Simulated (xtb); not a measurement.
# doublet [Si3N2H10]+ at 3 levels

We compute a comparison of 3 runs (GFN2-xTB, GFN0-xTB, GFN1-xTB) of doublet [Si3N2H10]+. 

Program for the calculation: xtb 6.7.1.

7 further runs of the same task are left out: 7 set aside as unsound or not needed.

## Step 1: The molecule

[Si3N2H10]+ has 15 atoms, charge +1, and is taken as a doublet. As SMILES of the parent species, `N[SiH2][SiH2]N[SiH3]`. The coordinates come from a GFN2-xTB relaxation. This is one conformer, not always the lowest. That shape belongs to the parent species and isn't relaxed for this state.

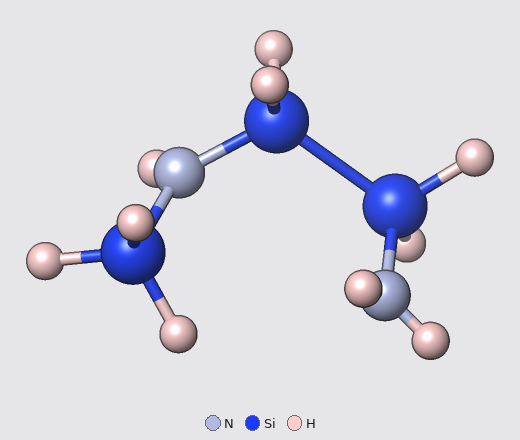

The structure, seen from a chosen angle (nitrogen light blue, silicon blue, hydrogen pink).

## Step 2: Energy and forces at GFN2-xTB (run 1)

mol.coord

```
$coord
     -1.671084812007      3.524150249815      1.498968556576  n
     -3.117443393273      0.635930635459      1.969642642436  si
     -0.208984812122     -2.499918690267      1.164732696913  si
      1.215811994062     -2.312949187497     -1.794956359476  n
      3.310252149768     -0.063816051229     -2.899161128617  si
     -2.682806384609      5.121025516907      1.723770376361  h
      0.101251525757      3.796724346031      2.135485007133  h
     -5.323245109503      0.776904204356      0.283874658441  h
     -4.199576161278      0.357687360869      4.535645055282  h
     -1.360300453551     -5.030715505411      1.171856964403  h
      1.922305003014     -2.545668959745      2.950316014811  h
      0.324730537256     -3.295795744915     -3.158601628267  h
      2.100600662873      2.399819897446     -3.304034950818  h
      4.295498659364     -1.049856245797     -5.289097758431  h
      5.293009491509      0.186459276717     -0.988421249486  h
$end
```

Started as:

```console
$ xtb --chrg 1 -u 1 --grad -- mol.coord | tee run.log
```

Output:

```text
* xtb version 6.7.1
[...]
          :  # basis functions                  48          :
[...]
          :  # electrons                        31          :
[...]
          :  Hamiltonian                  GFN2-xTB          :
[...]
          :  net charge                          1          :
          :  unpaired electrons                  1          :
[...]
   *** convergence criteria satisfied after 15 iterations ***
[...]
         ::                     SUMMARY                     ::
         :::::::::::::::::::::::::::::::::::::::::::::::::::::
         :: total energy             -15.738638065018 Eh    ::
         :: gradient norm              0.080497505947 Eh/a0 ::
         :: HOMO-LUMO gap              4.064705102471 eV    ::
         ::.................................................::
         :: SCC energy               -15.910213596827 Eh    ::
         :: -> isotropic ES            0.125973295191 Eh    ::
         :: -> anisotropic ES         -0.002947499065 Eh    ::
         :: -> anisotropic XC          0.004531675566 Eh    ::
         :: -> dispersion             -0.009733629317 Eh    ::
         :: repulsion energy           0.171575531809 Eh    ::
         :: add. restraining           0.000000000000 Eh    ::
         :: total charge               1.000000000001 e     ::
         :::::::::::::::::::::::::::::::::::::::::::::::::::::
[...]
        16        1.0000           -0.5348415             -14.5538 (HOMO)
        17                         -0.3854663             -10.4891 (LUMO)
[...]
     #   Z          covCN         q      C6AA      α(0)
     1   7 n        2.541    -0.387    30.041     8.140
     2  14 si       3.596     0.466    98.993    19.114
     3  14 si       3.687     0.492    97.450    18.911
     4   7 n        2.500    -0.409    30.671     8.225
     5  14 si       3.663     0.501    97.378    18.913
     6   1 h        0.861     0.205     1.079     1.627
     7   1 h        0.861     0.192     1.148     1.678
     8   1 h        0.916    -0.025     3.543     2.944
     9   1 h        0.913    -0.017     3.365     2.869
    10   1 h        0.916    -0.040     3.862     3.074
    11   1 h        0.916    -0.021     3.446     2.903
    12   1 h        0.862     0.192     1.145     1.676
    13   1 h        0.917    -0.044     3.952     3.109
    14   1 h        0.918    -0.045     3.962     3.113
[...]
          | TOTAL ENERGY              -15.738638065018 Eh   |
          | GRADIENT NORM               0.080497505947 Eh/α |
          | HOMO-LUMO GAP               4.064705102471 eV   |
           -------------------------------------------------
[...]
```

Standard error:

```text
normal termination of xtb
```

Wall time 0.029 s (1 thread of AMD EPYC 9R45 (Zen 5), shared host).

## Step 3: Energy and forces at GFN0-xTB (run 2)

input.xyz

```xyz
15

N     -0.88430000     1.86490000     0.79322000
Si    -1.64968000     0.33652000     1.04229000
Si    -0.11059000    -1.32290000     0.61635000
N      0.64338000    -1.22396000    -0.94985000
Si     1.75171000    -0.03377000    -1.53417000
H     -1.41968000     2.70993000     0.91218000
H      0.05358000     2.00914000     1.13005000
H     -2.81694000     0.41112000     0.15022000
H     -2.22232000     0.18928000     2.40016000
H     -0.71984000    -2.66214000     0.62012000
H      1.01724000    -1.34711000     1.56124000
H      0.17184000    -1.74406000    -1.67146000
H      1.11159000     1.26993000    -1.74842000
H      2.27308000    -0.55556000    -2.79887000
H      2.80094000     0.09867000    -0.52305000
```

Started as:

```console
$ xtb -c 1 -u 1 --grad --gfn 0 -- input.xyz > out.txt 2> xtb.err
```

Output:

```text
* xtb version 6.7.1
[...]
          :  # basis functions                  58          :
[...]
          :  # electrons                        31          :
[...]
 Zeroth order Hamiltonian       ...        0 min,  0.000 sec ( 11.158%)
[...]
         ::                     SUMMARY                     ::
         :::::::::::::::::::::::::::::::::::::::::::::::::::::
         :: total energy             -15.232971792690 Eh    ::
         :: gradient norm              0.055192069302 Eh/a0 ::
         :: HOMO-LUMO gap              3.524484741159 eV    ::
         ::.................................................::
         :: H0 energy                -16.491178878806 Eh    ::
         :: repulsion energy           0.197047992786 Eh    ::
         :: electrostat energy         1.065316715384 Eh    ::
         :: -> Gsolv                   0.000000000000 Eh    ::
         ::    -> Gsasa                0.000000000000 Eh    ::
         ::    -> Gshift               0.000000000000 Eh    ::
         :: dispersion energy         -0.004157622053 Eh    ::
         :: short-range corr.          0.000000000000 Eh    ::
         :: add. restraining           0.000000000000 Eh    ::
         :: total charge               1.000000000000 e     ::
         :::::::::::::::::::::::::::::::::::::::::::::::::::::
[...]
        16        1.0000           -0.3870172             -10.5313 (HOMO)
        17                         -0.2574947              -7.0068 (LUMO)
[...]
     #   Z          covCN         q      C6AA      α(0)
     1   7 N        2.541    -1.270    66.973    12.250
     2  14 Si       3.596     0.596   134.942    21.537
     3  14 Si       3.687     0.575   134.901    21.474
     4   7 N        2.500    -1.097    56.088    11.209
     5  14 Si       3.663     0.659   132.267    21.274
     6   1 H        0.861     0.514     0.318     0.883
     7   1 H        0.861     0.473     0.367     0.949
     8   1 H        0.916     0.028     2.613     2.528
     9   1 H        0.913    -0.003     3.115     2.761
    10   1 H        0.916     0.005     2.980     2.700
    11   1 H        0.916     0.012     2.852     2.641
    12   1 H        0.862     0.463     0.379     0.965
    13   1 H        0.917     0.014     2.832     2.632
    14   1 H        0.918     0.020     2.736     2.587
[...]
          | TOTAL ENERGY              -15.232971792690 Eh   |
          | GRADIENT NORM               0.055192069302 Eh/α |
          | HOMO-LUMO GAP               3.524484741159 eV   |
           -------------------------------------------------
[...]
```

Standard error:

```text
normal termination of xtb
```

It took 0.039 s on 1 thread of AMD EPYC 9R45 (Zen 5), shared host.

## Step 4: Energy and gradient at GFN1-xTB (run 3)

.CHRG

```
1
```

.UHF

```
1
```

coord

```
$coord angs
    -0.8843000     1.8649000     0.7932200  N
    -1.6496800     0.3365200     1.0422900  Si
    -0.1105900    -1.3229000     0.6163500  Si
     0.6433800    -1.2239600    -0.9498500  N
     1.7517100    -0.0337700    -1.5341700  Si
    -1.4196800     2.7099300     0.9121800  H
     0.0535800     2.0091400     1.1300500  H
    -2.8169400     0.4111200     0.1502200  H
    -2.2223200     0.1892800     2.4001600  H
    -0.7198400    -2.6621400     0.6201200  H
     1.0172400    -1.3471100     1.5612400  H
     0.1718400    -1.7440600    -1.6714600  H
     1.1115900     1.2699300    -1.7484200  H
     2.2730800    -0.5555600    -2.7988700  H
     2.8009400     0.0986700    -0.5230500  H
$end
```

Started as:

```console
$ xtb coord --json --grad --gfn1 | tee out.txt
```

Output:

```text
* xtb version 6.7.1
[...]
          :  # basis functions                  58          :
[...]
          :  # electrons                        31          :
[...]
          :  Hamiltonian                  GFN1-xTB          :
[...]
          :  net charge                          1          :
          :  unpaired electrons                  1          :
[...]
   *** convergence criteria satisfied after 11 iterations ***
[...]
         ::                     SUMMARY                     ::
         :::::::::::::::::::::::::::::::::::::::::::::::::::::
         :: total energy             -16.988457884703 Eh    ::
         :: gradient norm              0.069520435110 Eh/a0 ::
         :: HOMO-LUMO gap              4.002132828746 eV    ::
         ::.................................................::
         :: SCC energy               -17.153313339277 Eh    ::
         :: -> electrostatic           0.100373621046 Eh    ::
         :: repulsion energy           0.171309568106 Eh    ::
         :: dispersion energy         -0.006454113532 Eh    ::
         :: halogen bond corr.         0.000000000000 Eh    ::
         :: add. restraining           0.000000000000 Eh    ::
         :: total charge               1.000000000001 e     ::
         :::::::::::::::::::::::::::::::::::::::::::::::::::::
[...]
        16        1.0000           -0.5618886             -15.2898 (HOMO)
        17                         -0.4148129             -11.2876 (LUMO)
[...]
     #   Z sym  total        # sym  WBO       # sym  WBO       # sym  WBO
 ---------------------------------------------------------------------------
     1   7 N    3.255 --     2 Si   1.408     7 H    0.888     6 H    0.871
     2  14 Si   4.151 --     1 N    1.408     8 H    0.882     9 H    0.854
                             3 Si   0.700
     3  14 Si   4.089 --     4 N    1.295    10 H    0.867    11 H    0.866
                             2 Si   0.700     5 Si   0.147
     4   7 N    3.417 --     3 Si   1.295     5 Si   1.074    12 H    0.849
     5  14 Si   4.052 --     4 N    1.074    15 H    0.925    14 H    0.921
                            13 H    0.907     3 Si   0.147
     6   1 H    0.929 --     1 N    0.871
     7   1 H    0.940 --     1 N    0.888
     8   1 H    0.990 --     2 Si   0.882
     9   1 H    0.983 --     2 Si   0.854
    10   1 H    0.990 --     3 Si   0.867
[...]
          | TOTAL ENERGY              -16.988457884703 Eh   |
          | GRADIENT NORM               0.069520435110 Eh/α |
          | HOMO-LUMO GAP               4.002132828746 eV   |
           -------------------------------------------------
[...]
```

Standard error:

```text
normal termination of xtb
```

Wall time 0.033 s (1 thread of AMD EPYC 9R45 (Zen 5), shared host).

## Step 5: Overview of the runs

```
run     level  energy (Eh)  HOMO energy (eV)  LUMO energy (eV)  dispersion energy (kJ/mol)  wall time
  1  GFN2-xTB   -15.738638            -14.55            -10.49                      -25.56    0.029 s
  2  GFN0-xTB   -15.232972            -10.53             -7.01                      -10.92    0.039 s
  3  GFN1-xTB   -16.988458            -15.29            -11.29                      -16.95    0.033 s
```

## Step 6: Results

```
                          quantity          value
               run 3: total energy   -16.98846 Eh
run 3: HOMO energy (partly filled)      -15.29 eV
                run 3: LUMO energy      -11.29 eV
          run 3: dispersion energy  -16.95 kJ/mol
   run 3: largest force on an atom     1.858 eV/Å
```

In words: Force-field and semi-empirical energies have zeros of their own, so their totals don't compare. All runs together took 0.1 s, the longest 0.039 s.
